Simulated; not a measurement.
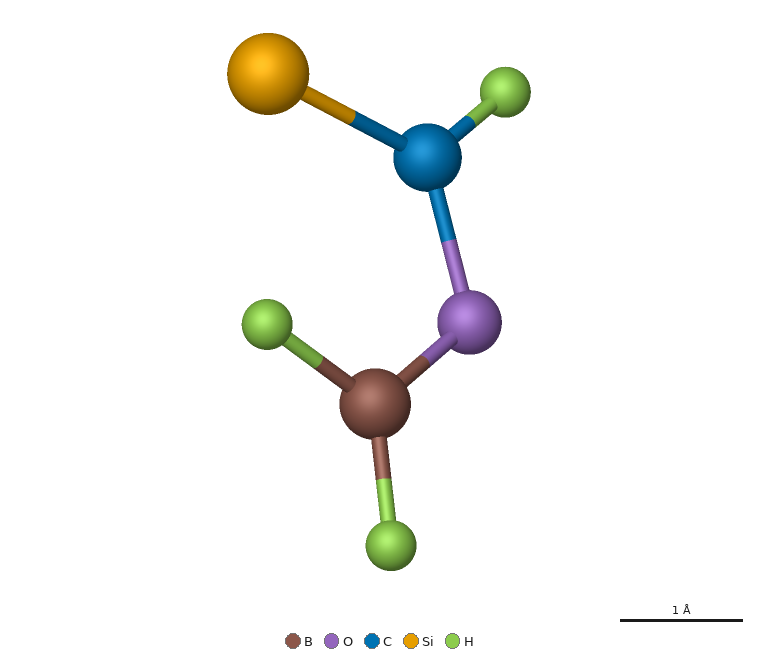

Rendered structure (ball-and-stick style).

The computed structure is the end point of a PBE0-D4/def2-TZVP optimisation. No frequency run is at hand to confirm it as a minimum.

Question: Which formula does it have?

Answer: CH3BOSi, 7 atoms: 1 carbon, 3 hydrogen, 1 boron, 1 oxygen and 1 silicon.

Question: How many sets of symmetry-equivalent atoms are there?

Answer: 7: 1 B, 1 O, 1 C, 1 Si, 1 H, 1 H, 1 H.

Question: Which point group does it belong to?

Answer: Cs.

Question: How many bonds of each kind are drawn?

Answer: 2 B–H, 1 B–O, 1 C–O, 1 C–Si, 1 C–H. Sticks follow a distance rule.

The parts below concern this one geometry. Atoms keep their numbers from picture to picture.

## Shape

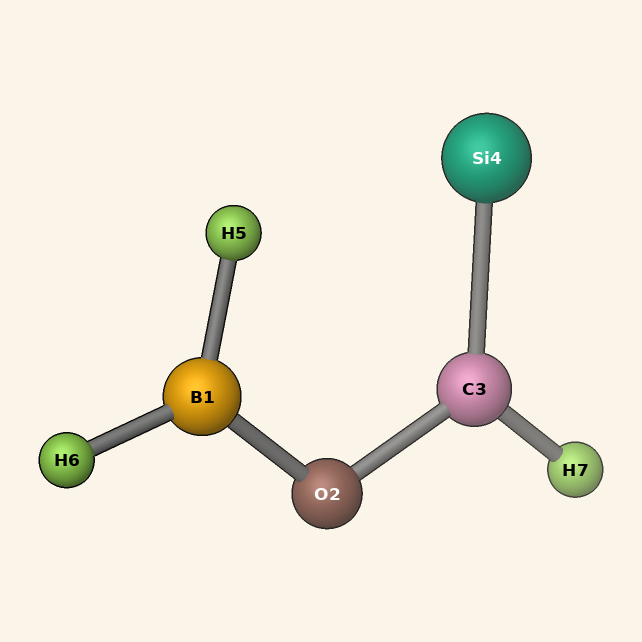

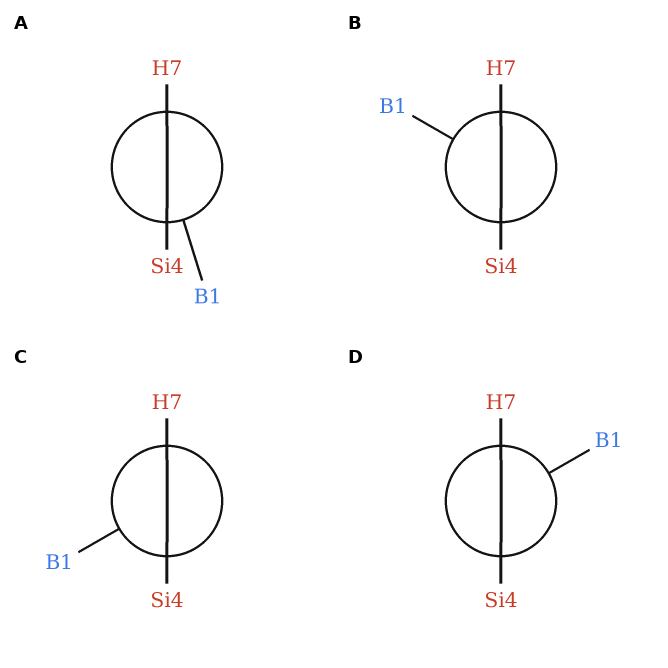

Distant atoms are faded towards the background colour. Bonds that would overlap in a projection are set slightly apart. No frequency run is at hand to confirm it as a minimum.

Question: Which Newman projection shows the view along C3–O2, with C3 in front?

Answer: A. The torsion angle Si4–C3–O2–B1 is 0°, synperiplanar (eclipsed).

## Dipole moment

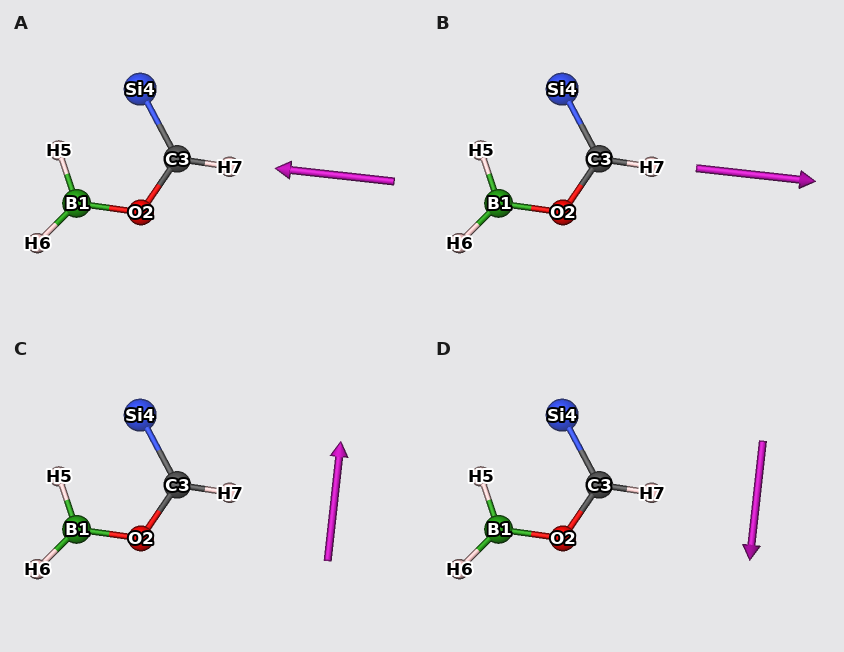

The same molecule four times, each with an arrow. No frequency run is at hand to confirm it as a minimum. Properties computed with RKS PBE0-D4/def2-TZVP.

Question: Which arrow points along the dipole moment, from the negative to the positive end?

Answer: A. The dipole moment is 0.38 D; it points from the side of H7 to the side of H6 (the outermost atoms at the two ends).

## Electronic properties

No frequency run is at hand to confirm it as a minimum. Properties computed with RKS PBE0-D4/def2-TZVPP.

Question: What is the HOMO–LUMO gap?

Answer: 3.63 eV.

Question: What is the dispersion correction?

Answer: −12.2 kJ/mol.

Question: What is the HOMO energy (Kohn–Sham orbital)?

Answer: −6.05 eV.

## Charges

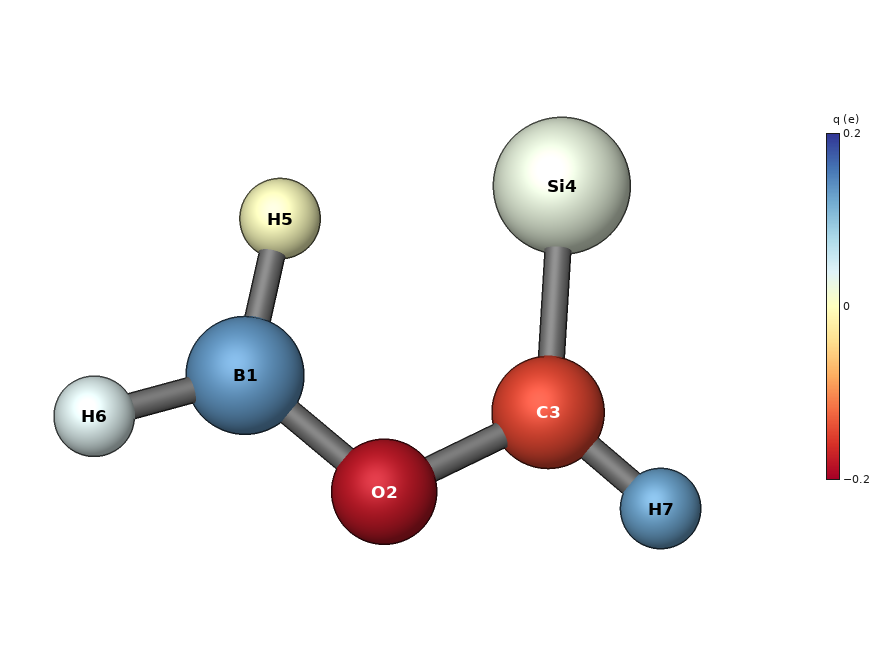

Atoms are coloured by their Mulliken charges. No frequency run is at hand to confirm it as a minimum. Level of theory: RKS PBE0-D4/def2-TZVP.

Question: Which atom carries the highest charge (most positive or least negative)?

Answer: B1, H7 (0.13 e).

Question: And the lowest?

Answer: O2 (−0.18 e).

Give the Mulliken charges atom by atom.

```tsv
atom	value (e)
B1	0.13
O2	−0.18
C3	−0.14
Si4	0.02
H5	0.00
H6	0.04
H7	0.13
```

Mulliken values depend strongly on the basis set and can even reverse the polarity of a bond.

Wall-clock times with 7 atoms in the input: PBE0-D4/def2-TZVPP, 2.5 s; PBE0-D4/def2-TZVP, 27 s. They ran on 2 threads of Arm Neoverse V1. Launch command: `dft run in.yaml --threads 2 --pin off --events-out ev --progress --plain --max-ram 4352MiB`. Each time covers all that its run computed. The hosts were shared, so the times are rough. The program was a development build.
